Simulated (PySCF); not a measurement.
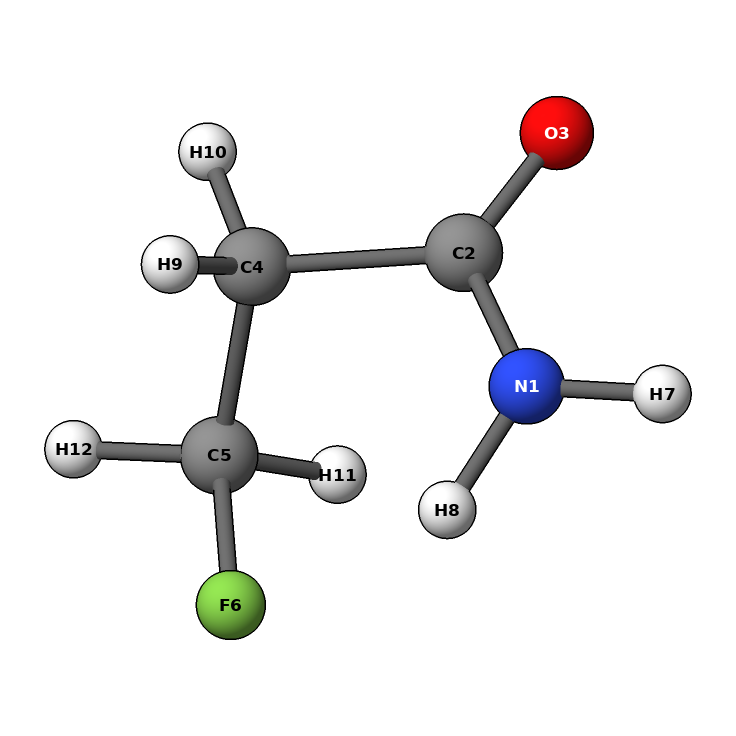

The questions are on ESP-fitted charges. Geometry: a distorted geometry made from a computed GFN2-xTB structure, not a minimum. Level of theory: PBE0/pcSseg-1, gas phase (PySCF 2.14.0).

**Which atom carries the highest charge (most positive or least negative)?**

C2 (0.72 e).

**And the lowest?**

N1 (−0.94 e).

List the ESP-fitted charges.

```csv
atom,value (e)
N1,−0.94
C2,0.72
O3,−0.56
C4,−0.17
C5,−0.01
F6,−0.25
H7,0.42
H8,0.40
H9,0.09
H10,0.09
H11,0.10
H12,0.12
```

Timing: the PBE0/pcSseg-1 NMR shielding run behind this (12 atoms in its input) took 18 s of wall time on one thread (processor not recorded).
